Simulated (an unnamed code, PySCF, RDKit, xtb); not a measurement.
# C5H9NOS: ranking a sample of isomers, part 3 of 3

Which of a sample of isomers of C5H9NOS is the most stable in the gas at 298.15 K, and what are its properties? The sample is small against all isomers, and the most stable one of this formula need not be in it.

xtb, the unnamed code and PySCF; isolated molecules.

## Step 14: Electronic excitations (TD-PBE0/def2-SVPD)

An in-house driver calls PySCF's response routines at TD-PBE0/def2-SVPD; it has no typed input.

Standard output:

```text
coarse grid: 14784 points
cycle   1  E = -723.1078004929  dE =  1.041e+00  |g| = 6.382e-01  |ddm| = 7.419e+00
cycle   2  E = -722.9612894227  dE =  1.465e-01  |g| = 1.050e+00  |ddm| = 2.670e+00
cycle   3  E = -723.1953967363  dE = -2.341e-01  |g| = 2.016e-01  |ddm| = 2.083e+00
cycle   4  E = -723.2050173375  dE = -9.621e-03  |g| = 5.367e-02  |ddm| = 4.468e-01
cycle   5  E = -723.2056019058  dE = -5.846e-04  |g| = 2.468e-02  |ddm| = 1.443e-01
cycle   6  E = -723.2057603185  dE = -1.584e-04  |g| = 4.357e-03  |ddm| = 5.658e-02
cycle   7  E = -723.2057645202  dE = -4.202e-06  |g| = 1.396e-03  |ddm| = 1.142e-02
final grid: 138336 points
cycle   8  E = -723.2880924525  dE = -3.645e-05  |g| = 1.187e-02  |ddm| = 2.036e-01
cycle   9  E = -723.2880308808  dE =  6.157e-05  |g| = 1.984e-02  |ddm| = 5.383e-02
cycle  10  E = -723.2881244150  dE = -9.353e-05  |g| = 2.455e-03  |ddm| = 3.853e-02
cycle  11  E = -723.2881260623  dE = -1.647e-06  |g| = 4.315e-04  |ddm| = 5.957e-03
cycle  12  E = -723.2881261076  dE = -4.528e-08  |g| = 1.663e-04  |ddm| = 1.241e-03
cycle  13  E = -723.2881261142  dE = -6.669e-09  |g| = 4.269e-05  |ddm| = 4.028e-04
cycle  14  E = -723.2881261147  dE = -5.057e-10  |g| = 8.959e-06  |ddm| = 1.182e-04
converged SCF energy = -723.2881261147

Static polarisability (au): isotropic 104.525, principal 69.295 103.118 141.161

Singlet excitations
state   eV       nm        f      main configurations
  1   3.6373    340.9   0.00052   H-1->L 0.99
  2   4.3465    285.3   0.21113   H->L 0.97
  3   5.1391    241.3   0.19041   H-2->L 0.93
  4   5.8608    211.5   0.00121   H->L+1 0.98
  5   6.0472    205.0   0.10629   H-1->L+1 0.95
  6   6.3461    195.4   0.00215   H-2->L+1 0.68, H->L+2 0.20
  7   6.5201    190.2   0.00064   H-1->L+2 0.33, H-1->L+3 0.29, H-1->L+4 0.15
  8   6.5666    188.8   0.00579   H->L+2 0.35, H-2->L+1 0.22, H->L+4 0.12

Triplet excitations (Tamm-Dancoff, eV): 3.0376 3.4104 3.6613
```

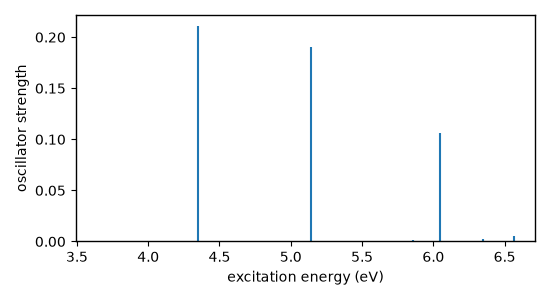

Vertical excitations as sticks.

The roots found:

| excited state | energy (eV) | strength |
| --- | --- | --- |
| 1 | 3.637 | 0.0005 |
| 2 | 4.346 | 0.2111 |
| 3 | 5.139 | 0.1904 |
| 4 | 5.861 | 0.0012 |
| 5 | 6.047 | 0.1063 |
| 6 | 6.346 | 0.0022 |
| 7 | 6.520 | 0.0006 |
| 8 | 6.567 | 0.0058 |

## Step 15: NMR shieldings (GIAO PBE0/pcSseg-1)

An in-house driver calls PySCF's response routines at GIAO PBE0/pcSseg-1; it has no typed input.

Standard output:

```text
coarse grid: 14784 points
cycle   1  E = -723.4048357460  dE =  1.116e+00  |g| = 6.671e-01  |ddm| = 3.818e+00
cycle   2  E = -723.2587563192  dE =  1.461e-01  |g| = 1.082e+00  |ddm| = 1.667e+00
cycle   3  E = -723.4963536523  dE = -2.376e-01  |g| = 2.069e-01  |ddm| = 1.199e+00
cycle   4  E = -723.5061847516  dE = -9.831e-03  |g| = 5.619e-02  |ddm| = 2.437e-01
cycle   5  E = -723.5068148808  dE = -6.301e-04  |g| = 2.407e-02  |ddm| = 7.027e-02
cycle   6  E = -723.5069584225  dE = -1.435e-04  |g| = 4.824e-03  |ddm| = 2.579e-02
cycle   7  E = -723.5069632416  dE = -4.819e-06  |g| = 1.704e-03  |ddm| = 5.384e-03
final grid: 138336 points
cycle   8  E = -723.5633491203  dE = -3.083e-05  |g| = 1.258e-02  |ddm| = 3.674e-02
cycle   9  E = -723.5632874670  dE =  6.165e-05  |g| = 2.077e-02  |ddm| = 2.891e-02
cycle  10  E = -723.5633821098  dE = -9.464e-05  |g| = 2.547e-03  |ddm| = 2.124e-02
cycle  11  E = -723.5633837972  dE = -1.687e-06  |g| = 4.133e-04  |ddm| = 3.053e-03
cycle  12  E = -723.5633838357  dE = -3.852e-08  |g| = 1.644e-04  |ddm| = 5.564e-04
cycle  13  E = -723.5633838419  dE = -6.176e-09  |g| = 4.192e-05  |ddm| = 1.607e-04
cycle  14  E = -723.5633838424  dE = -4.839e-10  |g| = 7.403e-06  |ddm| = 6.474e-05
converged SCF energy = -723.5633838424

GIAO shielding tensors (ppm)
atom      isotropic    diamagn.    paramagn.     s11        s22        s33       span
  0 C      170.509     247.471     -76.963    160.733    166.575    184.218     23.485
  1 C      149.068     246.907     -97.838    133.773    141.556    171.877     38.104
  2 C       -5.200     249.918    -255.118   -105.693    -20.807    110.900    216.593
  3 C       86.073     258.816    -172.742      1.815    117.364    139.042    137.227
  4 C      -15.218     255.699    -270.917   -146.395    -32.845    133.587    279.982
  5 N      129.026     312.806    -183.780     34.682    135.225    217.171    182.489
  6 O      130.610     397.483    -266.873    -20.162     81.130    330.862    351.024
  7 S      373.262    1057.918    -684.656    125.583    369.022    625.182    499.599
  8 H       30.207      28.976       1.230     25.988     27.246     37.386     11.399
  9 H       30.355      29.842       0.514     26.346     28.786     35.934      9.588
 10 H       29.550      30.409      -0.859     24.663     29.086     34.901     10.237
 11 H       29.650      31.525      -1.876     25.257     29.786     33.907      8.650
 12 H       28.859      30.188      -1.328     25.209     27.613     33.756      8.547
 13 H       26.162      35.345      -9.184     22.835     24.818     30.832      7.997
 14 H       26.061      29.875      -3.814     20.714     23.921     33.547     12.833
 15 H       26.023      26.560      -0.537     21.274     24.090     32.705     11.431
 16 H       15.193      23.653      -8.461      0.436     10.248     34.895     34.458
```

Isotropic shieldings (absolute, not shifts):

| atoms | shielding (ppm) |
| --- | --- |
| C1 | 170.5 |
| C2 | 149.1 |
| C3 | -5.2 |
| C4 | 86.1 |
| C5 | -15.2 |
| N6 | 129.0 |
| O7 | 130.6 |
| S8 | 373.3 |
| H9 | 30.21 |
| H10 | 30.36 |
| H11 | 29.55 |
| H12 | 29.65 |
| H13 | 28.86 |
| H14 | 26.16 |
| H15 | 26.06 |
| H16 | 26.02 |
| H17 | 15.19 |

## Step 16: The cation at the same geometry (PBE0/def2-SVPD)

Contents of input.yaml:

```yaml
crystal:
  periodic: [false, false, false]
  atoms:
    - {symbol: C, position_ang: [-0.103176, 1.259644, 0.935531]}
    - {symbol: C, position_ang: [-1.132796, 0.267059, 0.391643]}
    - {symbol: C, position_ang: [-0.820984, -0.172271, -1.008084]}
    - {symbol: C, position_ang: [-1.706053, 0.017805, -2.050531]}
    - {symbol: C, position_ang: [-1.476489, -0.372065, -3.413109]}
    - {symbol: "N", position_ang: [-2.465411, -0.106883, -4.295361]}
    - {symbol: O, position_ang: [0.360285, -0.732929, -1.131149]}
    - {symbol: S, position_ang: [-0.062802, -1.128119, -3.968226]}
    - {symbol: H, position_ang: [-0.333767, 1.527698, 1.977392]}
    - {symbol: H, position_ang: [-0.092853, 2.184475, 0.337666]}
    - {symbol: H, position_ang: [0.905721, 0.823810, 0.904398]}
    - {symbol: H, position_ang: [-2.147797, 0.691890, 0.423490]}
    - {symbol: H, position_ang: [-1.137492, -0.637847, 1.026532]}
    - {symbol: H, position_ang: [-2.657216, 0.501397, -1.807666]}
    - {symbol: H, position_ang: [-3.326844, 0.339856, -4.006683]}
    - {symbol: H, position_ang: [-2.340205, -0.366962, -5.266170]}
    - {symbol: H, position_ang: [0.478114, -0.986745, -2.121241]}
basis:
  gaussian:
    orbitals: def2-SVPD
total_charge: 1
magnetization:
  spin_polarized: true
  initial_magnetization: 1
hamiltonian:
  xc: {name: PBE0}
```

Started as:

```sh
dft run input.yaml --threads 2 --pin off --max-ram 5220MiB --events-out events.jsonl --progress --plain --runs-dir runs
```

Standard output, cut to the lines that bear on the results:

```text
Warning: RAYON_NUM_THREADS=2 ignored (pool sized by the plan → 2); use --threads N
Functional definition: PBE0
  name "PBE0"
[...]
2056 factors; their error is unknown
[...]
mean field -19673.31788998 eV, -722.9810974029 hartree, gradient 2.6e-6 eV, S^2 0.783087; 4 other end points of the search recorded, 0 dependent functions left out
reference -19673.31793937 eV, -722.9810992181 hartree; 35, 34 occupied and 207, 208 virtual orbitals, 2056 factors
Total energy: -19673.31793937 eV, -722.9810992181 hartree
```

It took 37 s on 2 threads of Intel Xeon Gold 6455B (Sapphire Rapids), shared host; peak memory 1.7 GiB.

Difference from the parent: 8.35 eV.

## Step 17: The anion at the same geometry (PBE0/def2-SVPD)

input.yaml, as its differences from that of step 16:

```diff
@@ -8,3 +8,3 @@
     - {symbol: C, position_ang: [-1.476489, -0.372065, -3.413109]}
-    - {symbol: "N", position_ang: [-2.465411, -0.106883, -4.295361]}
+    - {symbol: N, position_ang: [-2.465411, -0.106883, -4.295361]}
     - {symbol: O, position_ang: [0.360285, -0.732929, -1.131149]}
@@ -23,3 +23,3 @@
     orbitals: def2-SVPD
-total_charge: 1
+total_charge: -1
 magnetization:
@@ -28,2 +28,4 @@
 hamiltonian:
-  xc: {name: PBE0}
+  xc: pbe0
+scf:
+  lower_state_search: off
```

Started as:

```sh
dft run input.yaml --threads 2 --pin off --max-ram 5220MiB --events-out events.jsonl --progress --plain --runs-dir runs
```

Standard output, cut to the lines that bear on the results:

```text
Warning: RAYON_NUM_THREADS=2 ignored (pool sized by the plan → 2); use --threads N
Functional definition: PBE0
  name "PBE0"
[...]
2056 factors; their error is unknown
[...]
mean field -19681.57054647 eV, -723.2843769352 hartree, gradient 9.0e-6 eV, S^2 0.770679; 0 other end points of the search recorded, 0 dependent functions left out
reference -19681.57059253 eV, -723.2843786280 hartree; 36, 35 occupied and 206, 207 virtual orbitals, 2056 factors
Total energy: -19681.57059253 eV, -723.2843786280 hartree
Checks for a lower state left out: stability, starts, cluster_reference, orbital_swaps, neighbouring_geometries, increment
```

It took 9.3 s on 2 threads of Intel Xeon Gold 6455B (Sapphire Rapids), shared host; peak memory 1 GiB.

Parent less the species with the added electron: -0.10 eV. In this basis the extra electron isn't bound at this geometry, so the number hangs on the basis; a diffuse state bound by the dipole can't be described by it.

## Step 18: The triplet at the same geometry (PBE0/def2-SVPD)

input.yaml, as its differences from that of step 17:

```diff
@@ -8,3 +8,3 @@
     - {symbol: C, position_ang: [-1.476489, -0.372065, -3.413109]}
-    - {symbol: N, position_ang: [-2.465411, -0.106883, -4.295361]}
+    - {symbol: "N", position_ang: [-2.465411, -0.106883, -4.295361]}
     - {symbol: O, position_ang: [0.360285, -0.732929, -1.131149]}
@@ -23,9 +23,6 @@
     orbitals: def2-SVPD
-total_charge: -1
 magnetization:
   spin_polarized: true
-  initial_magnetization: 1
+  initial_magnetization: 2
 hamiltonian:
   xc: pbe0
-scf:
-  lower_state_search: off
```

Started as:

```sh
dft run input.yaml --threads 2 --pin off --max-ram 5220MiB --events-out events.jsonl --progress --plain --runs-dir runs
```

Standard output, cut to the lines that bear on the results:

```text
Warning: RAYON_NUM_THREADS=2 ignored (pool sized by the plan → 2); use --threads N
Functional definition: PBE0
  name "PBE0"
[...]
2056 factors; their error is unknown
[...]
mean field -19678.54355353 eV, -723.1731369962 hartree, gradient 1.8e-5 eV, S^2 2.006534; 4 other end points of the search recorded, 0 dependent functions left out
reference -19678.54360063 eV, -723.1731387273 hartree; 36, 34 occupied and 206, 208 virtual orbitals, 2056 factors
Total energy: -19678.54360063 eV, -723.1731387273 hartree
```

Run time: 38 s. Hardware: 2 threads of Intel Xeon Gold 6455B (Sapphire Rapids), shared host; peak memory 1.7 GiB.

It lies 3.13 eV above the singlet.

## Step 19: Summary of results

The summary covers parts 1 to 3.

| quantity | value |
| --- | --- |
| lowest structure found | CC/C(O)=C/C(N)=S, singlet |
| next finalist | CCC(=O)CC(N)=S, singlet, 0.6 kcal/mol higher in G |
| share at equilibrium, among the finalists | 72.3 % |
| funnel | 35 starts, 33 minima at GFN2-xTB from these starts (35 with those found later), 18 screening runs, 6 relaxed, 6 ranked |
| dipole moment (PBE0/def2-SVPD) | 4.53 D |
| HOMO energy (PBE0/def2-SVPD) | -6.57 eV |
| LUMO energy (PBE0/def2-SVPD) | -1.50 eV |
| HOMO–LUMO gap (PBE0/def2-SVPD) | 5.06 eV |
| lowest excitation (TD-PBE0/def2-SVPD) | 3.64 eV (f = 0.001) |
| strongest of the states computed, same level | 4.35 eV (f = 0.211) |
| lowest triplet excitation, same level, Tamm-Dancoff | 3.04 eV |
| vertical ionisation energy | 8.35 eV |
| vertical electron affinity | -0.10 eV (unbound: the value depends on the basis) |
| vertical triplet less singlet | +3.13 eV |

The search ends on `CC/C(O)=C/C(N)=S`. Its margin of 0.6 kcal/mol is inside the likely error of CCSD(T)/def2-SVP + MP2/def2-TZVPP - MP2/def2-SVP with harmonic terms (about 1.5 kcal/mol), so the order of the first two is not settled. With 17 minima in the window unscreened, the next finalist need not be the second lowest, and margin and share hold for the finalists alone. r2SCAN-D4/def2-SVP, relaxed already puts its bonding pattern lowest among the structures in one piece; HF/def2-SVP and MP2/def2-SVP favour the singlet CCC(=O)CC(N)=S. 17 minima inside the window were never screened. The search is not exhaustive (a finite list of starts, one conformer a finalist), so a lower isomer can't be ruled out. Only 12 drawn patterns were tried, so whole families of isomers are missing, and the result ranks only the part of this sample that was screened. The lowest isomer need not be the one that is made and kept in a bottle, which depends on barriers.
